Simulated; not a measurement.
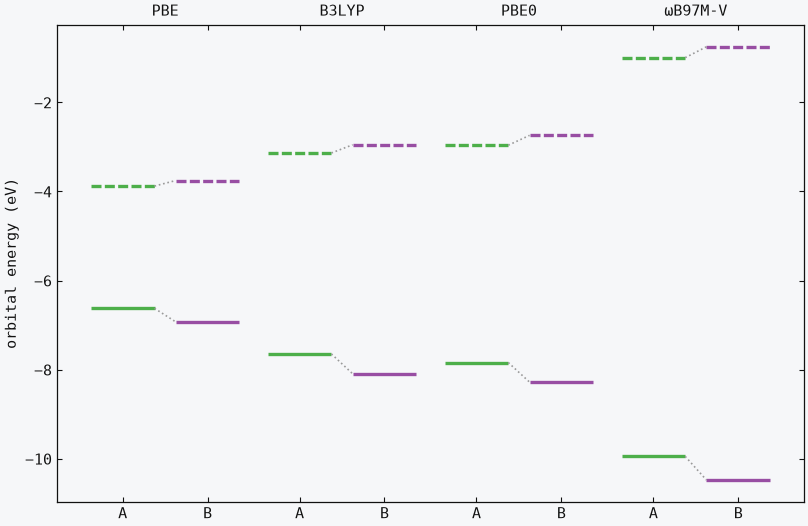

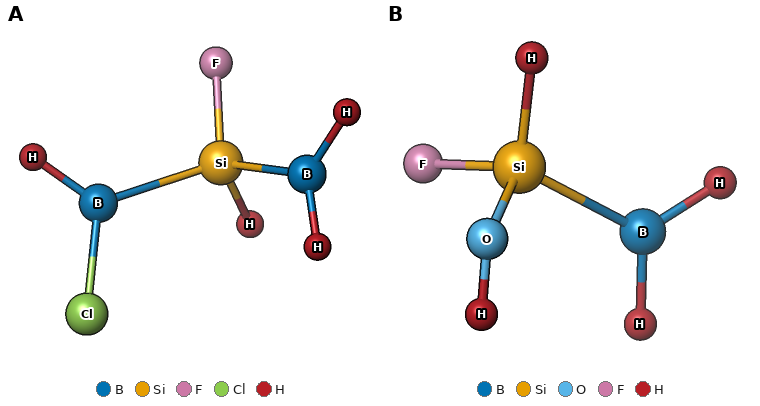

One change: A, B₂SiH₄ClF (SMILES B[Si@H](F)BCl), becomes B, BSiH₄OF (SMILES B[Si@H](O)F). BHCl (bound through B) on Si is replaced by OH. HOMO (solid) and LUMO (dashed) computed in def2-TZVPP at PBE0-D4/def2-TZVP geometries, both minima by their frequencies, gas phase.

> What does the change do to HOMO and LUMO?

PBE: the HOMO falls by 0.30 eV, the LUMO rises by 0.13 eV, and the separation goes from 2.75 to 3.17 eV. B3LYP: the HOMO falls by 0.45 eV, the LUMO rises by 0.18 eV, and the separation goes from 4.51 to 5.14 eV. PBE0: the HOMO falls by 0.44 eV, the LUMO rises by 0.22 eV, and the separation goes from 4.88 to 5.54 eV. ωB97M-V: the HOMO falls by 0.53 eV, the LUMO rises by 0.24 eV, and the separation goes from 8.95 to 9.73 eV.

> Do the functionals agree on the effect?

They agree on the direction for both levels; the HOMO shift lies between −0.53 and −0.30 eV and the LUMO shift between 0.13 and 0.24 eV, while the separations themselves differ by up to 6.6 eV between functionals.

Note: one conformer of each flexible molecule.
